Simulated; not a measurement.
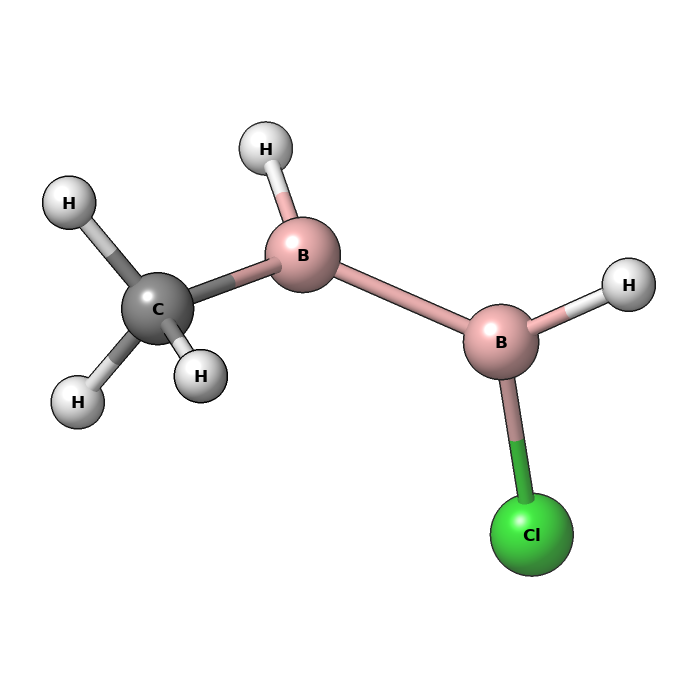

Rendered structure (ball-and-stick style).

Count the atoms of each element.

CH5B2Cl, 9 atoms: 1 carbon, 5 hydrogen, 2 boron and 1 chlorine.

How many bonds of each kind are drawn?

3 C–H, 2 B–H, 1 C–B, 1 B–B, 1 B–Cl. Sticks follow a distance rule.

More results for the same structure follow; atom numbers are the same in all pictures, views and colours differ. The computed structure is the end point of a PBE0-D4/def2-TZVP optimisation. No frequency run is at hand to confirm it as a minimum.

**Geometry**

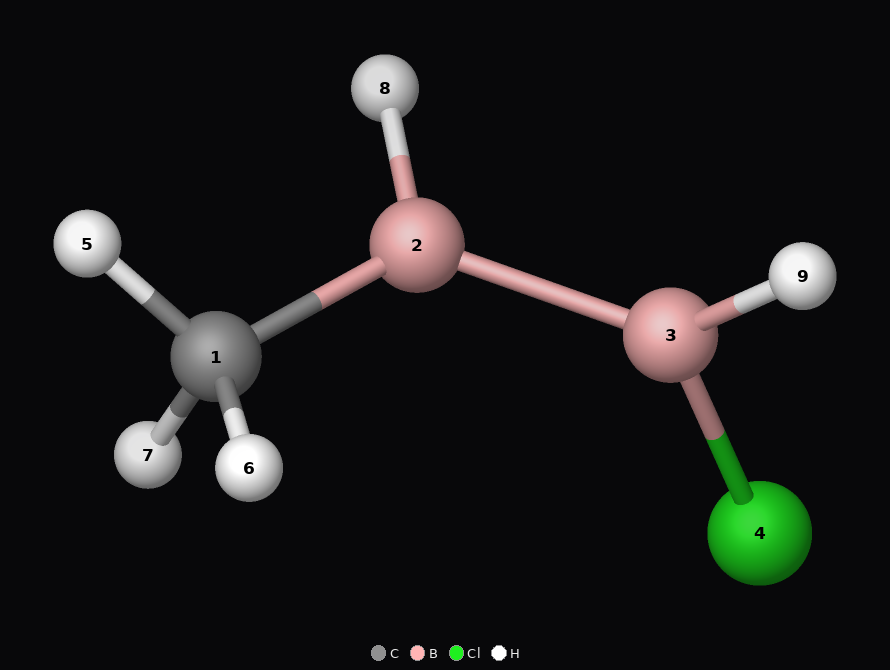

The atoms are numbered. No frequency run is at hand to confirm it as a minimum.

What is the geometry at B2?

B2 has 3 neighbours (C1 at 1.56, B3 at 1.66, H8 at 1.20 Å); the arrangement is trigonal planar.

Describe the coordination of atom 3.

B3 has 3 neighbours (B2 at 1.66, Cl4 at 1.76, H9 at 1.20 Å); the arrangement is trigonal planar.

What is the geometry at C1?

C1 has 4 neighbours (B2 at 1.56, H5 at 1.09, H6 at 1.09, H7 at 1.10 Å); the arrangement is tetrahedral.

What is the dihedral angle C1–B2–B3–Cl4?

85° in size, that is about perpendicular.

**Electronic properties**

No frequency run is at hand to confirm it as a minimum. Method: RKS PBE0-D4/def2-TZVPP.

Estimate the HOMO energy (Kohn–Sham orbital).

−7.73 eV.

What is the HOMO–LUMO gap?

6.25 eV.

Estimate the dispersion correction.

−12.2 kJ/mol.

**Dipole moment**

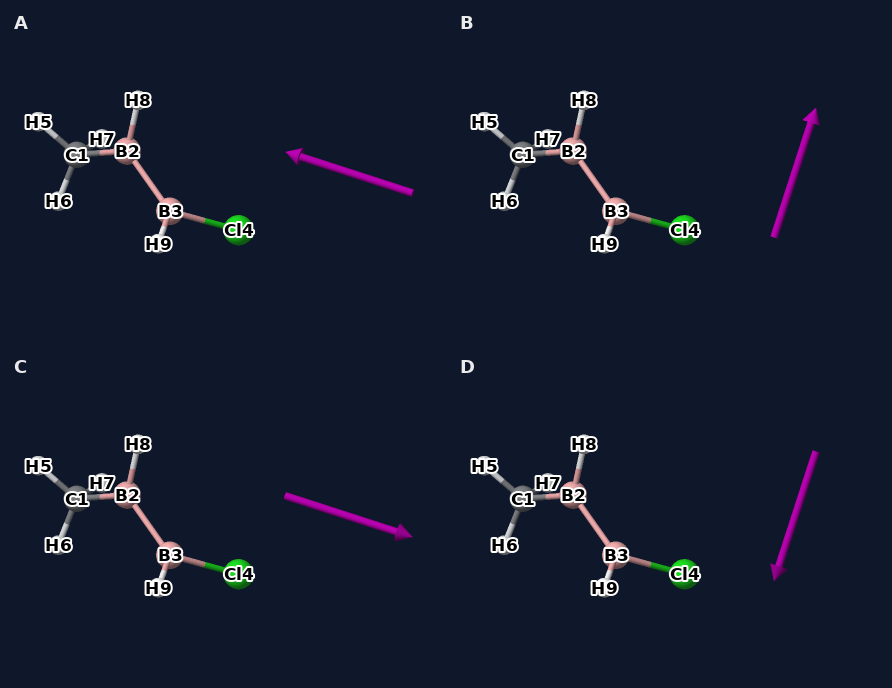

The same molecule four times, each with an arrow. No frequency run is at hand to confirm it as a minimum. Level of theory: RKS PBE0-D4/def2-TZVP.

Which arrow points along the dipole moment, from the negative to the positive end?

A. The dipole moment is 1.25 D; it points from the side of Cl4 to the side of H5 (the outermost atoms at the two ends).

**Charges**

The questions are on Mulliken charges. No frequency run is at hand to confirm it as a minimum. Method: RKS PBE0-D4/def2-TZVP.

Which atom carries the highest charge (most positive or least negative)?

H7 (0.15 e).

And the lowest?

C1 (−0.43 e).

Give the Mulliken charges atom by atom.

```tsv
atom	value (e)
C1	−0.43
B2	0.01
B3	0.05
Cl4	−0.13
H5	0.14
H6	0.14
H7	0.15
H8	0.03
H9	0.03
```

Mulliken values depend strongly on the basis set and can even reverse the polarity of a bond.

Wall-clock times with 9 atoms in the input: PBE0-D4/def2-TZVPP, 3 s; PBE0-D4/def2-TZVP, 25 s. They ran on 2 threads of Arm Neoverse V1. Launch command: `dft run in.yaml --threads 2 --pin off --events-out ev --progress --plain --max-ram 4352MiB`. The times give a sense of scale, and aren't a controlled comparison. The hosts were shared with other jobs. The program was a development build.
